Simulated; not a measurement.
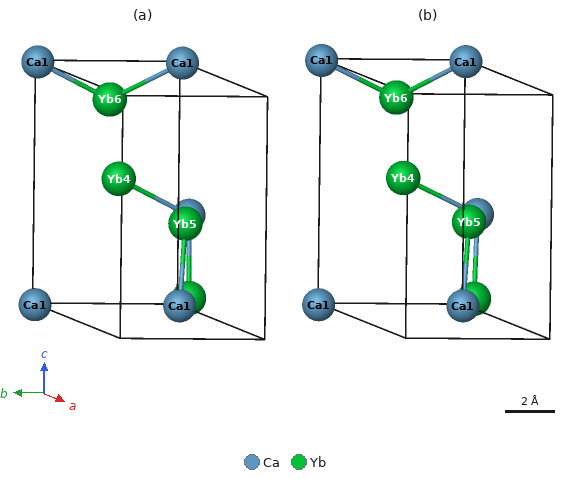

The structure of solid CaYb2 (a generated structure, set up in P1) (coarse preliminary run) before (left) and after (right) a relaxation, at one scale.

Style: ball-and-stick. Shown: the cell of the calculation, reduced to other axes, from a free direction. Lengths and directions refer to the drawn axes.

The calculation used DFT PBE, scalar-relativistic, plane waves, PAW. Settings: plane-wave cutoff 420 eV; k-point mesh 6 × 6 × 6; occupations gaussian; smearing width 0.2 eV; no spin polarisation; cell and atoms relaxed; force threshold 0.025 eV/Å; at most 60 steps.

Question: Describe what moved and what it gained.

Answer: The run was cut off at its time limit before the relaxation converged, so the last structure is only a point on the way. After 1 geometry step the energy has fallen by 25.1 meV per atom. Largest force component: 0.46 eV/Å at the start, 0.19 eV/Å at the end. The pressure goes from 0.32 to 0.12 GPa. A Ca atom moves most relative to the cell: 0.13 Å roughly along −b. Largest moves by element: Ca 0.13 Å, Yb 0.08 Å. The drawn cell changes as follows: a 5.958 → 5.970 Å (+0.2 %), b 5.994 → 5.976 Å (−0.3 %), c 9.977 → 10.037 Å (+0.6 %), β 106.3° → 106.0°; the volume changes by +0.7 %. Among the contacts that change: Ca–Yb 3.994 → 3.799 Å, Ca–Yb 3.849 → 3.695 Å, Ca–Yb 3.402 → 3.538 Å, Ca–Yb 3.426 → 3.539 Å. Bond angles that change, for instance: Ca–Yb–Ca 102.9° → 106.7°, Ca–Yb–Ca 106.9° → 110.3°, Ca–Yb–Ca 117.0° → 113.6°. The space group stays P1 (No. 1).

Limits of the set-up: 4f states are treated without a Hubbard U.

Cost: the PBE cell relaxation behind this (6 atoms in its input) was stopped at its time limit after 5.3 min of wall time on one thread of AMD EPYC 9R45 (Zen 5), with a peak memory of 1.7 GiB. The command was `dft run input.yaml --threads 1 --pin off --max-ram 2048MiB --backend cpu --events-out ev --progress --plain --runs-dir out`. The host was shared with other jobs. The program was a development build.
